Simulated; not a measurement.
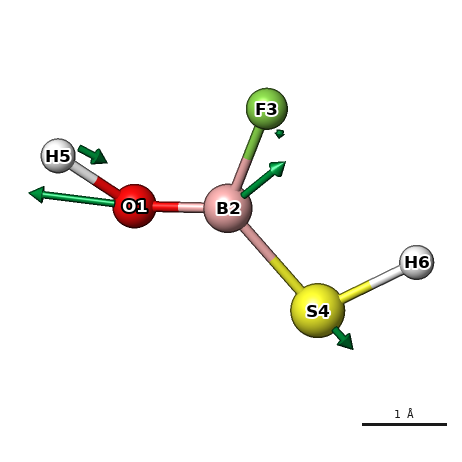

Arrows show the forces on the atoms, 0.07 Å of arrow for 1 eV/Å; forces under a tenth of the largest aren't drawn. Level of theory: RHF-CCSD(T) (frozen core)/def2-TZVPP.

### On which atom is the force largest, and how large is it?

On O1: 15.08 eV/Å.

### Which bond do the forces act along most?

O1–B2, now 1.199 Å: the forces push its atoms apart, so a first step downhill lengthens it.

List the force components in the frame of the picture (x right, y up, z towards the viewer), in eV/Å.

```csv
atom,Fx,Fy,Fz
O1,−14.81,1.85,−2.16
B2,7.31,5.92,4.94
F3,−0.25,−1.51,−0.18
S4,3.34,−3.68,−0.95
H5,4.89,−2.60,−1.73
H6,−0.47,0.03,0.09
```

Run time: the CCSD(T)/def2-TZVPP run behind this (6 atoms in its input) took 79 s of wall time on 4 threads (processor not recorded). The program was a development build.
